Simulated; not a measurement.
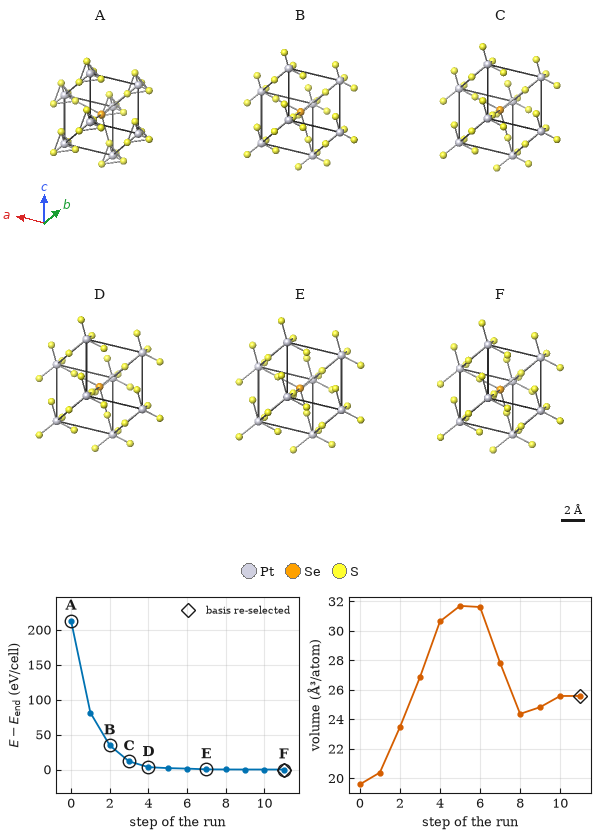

Frames of a relaxation of crystalline PtSeS₄ (a generated structure, set up in P-43m) (coarse preliminary run), marked on the history of the run. The picture is a ball-and-stick view of the cell of the calculation, seen from a free direction.

All numbers below come from DFT PBE, scalar-relativistic, plane waves, PAW.

Input
```yaml
crystal:
  lattice:
    - [4.89788492, 0.0, 0.0]
    - [0.0, 4.89788492, 0.0]
    - [0.0, 0.0, 4.89788492]
  atoms:
    - { symbol: Pt, position: [0.0, 0.0, 0.0] }
    - { symbol: Se, position: [0.5, 0.5, 0.5] }
    - { symbol: S, position: [0.148, 0.148, 0.148] }
    - { symbol: S, position: [0.148, 0.852, 0.852] }
    - { symbol: S, position: [0.852, 0.852, 0.148] }
    - { symbol: S, position: [0.852, 0.148, 0.852] }
basis:
  ecutwfc: 420
kpoints:
  mp_grid: { grid: [4, 4, 4] }
hamiltonian:
  xc: pbe
scf:
  occupations: { method: gaussian, width: 0.1 }
  lower_state_search: "off"
output:
  forces: true
  stress: true
  eigenvalues: true
relax:
  adjacent_minimum: "off"
  f_tol: 0.04
  max_steps: 70
  cell: { stress_tol: 0.4 }
```

Launched with:
```bash
dft run input.yaml --threads 1 --pin off --max-ram 2560MiB --backend cpu --events-out ev --progress --plain --runs-dir out
```

Question: Describe the path.

Answer: After 10 accepted moves (11 points after the start) the energy has fallen by 213.019 eV per cell of the calculation. The largest force component goes from 130 to 0.00051 eV/Å. Pressure: 522.44 GPa at the start and −0.10 GPa at the end. At 1 point the geometry stayed and the basis and grid were re-selected for the new cell (energy shift of 13.6 meV per cell of the calculation at most each time). The largest moves relative to the cell, 0.87 Å, are those of S3, S4, S5 and S6. S4 goes along [1 −1 −1]. Se and Pt stay in place. The drawn cell changes as follows: a = b = c 4.898 → 5.354 Å (+9.3 %); the volume changes by +30.6 %. Among the contacts that change: S3–S4 2.050 → 3.668 Å, Pt1–S3 1.256 → 2.246 Å, Se2–S3 2.986 → 2.391 Å. Near contacts open, among them: S3–S4 (2.05 → 3.67 Å), S3–S5 (2.05 → 3.67 Å), S3–S6 (2.05 → 3.67 Å), S4–S5 (2.05 → 3.67 Å). The space group stays P-43m (No. 215). Energy changes below include the shifts from bases selected anew. From step 0 to 2: S atoms move most (0.31 Å), volume +19.8 %, energy −178.493 eV per cell of the calculation. From step 2 to 3: S atoms move most (0.11 Å), volume +14.4 %, energy −22.835 eV per cell of the calculation. From step 3 to 4: S atoms move most (0.10 Å), volume +14.1 %, energy −8.301 eV per cell of the calculation. From step 4 to 7: S atoms move most (0.27 Å), volume −9.2 %, energy −3.115 eV per cell of the calculation. From step 7 to 11: S atoms move most (0.09 Å), volume −8.1 %, energy −0.274 eV per cell of the calculation.

Time and hardware: the PBE cell relaxation behind this (6 atoms in its input) took 38 s of wall time on one thread of Intel Xeon Platinum 8488C (Sapphire Rapids), with a peak memory of 0.41 GiB. The host was shared, and the program was a development build.
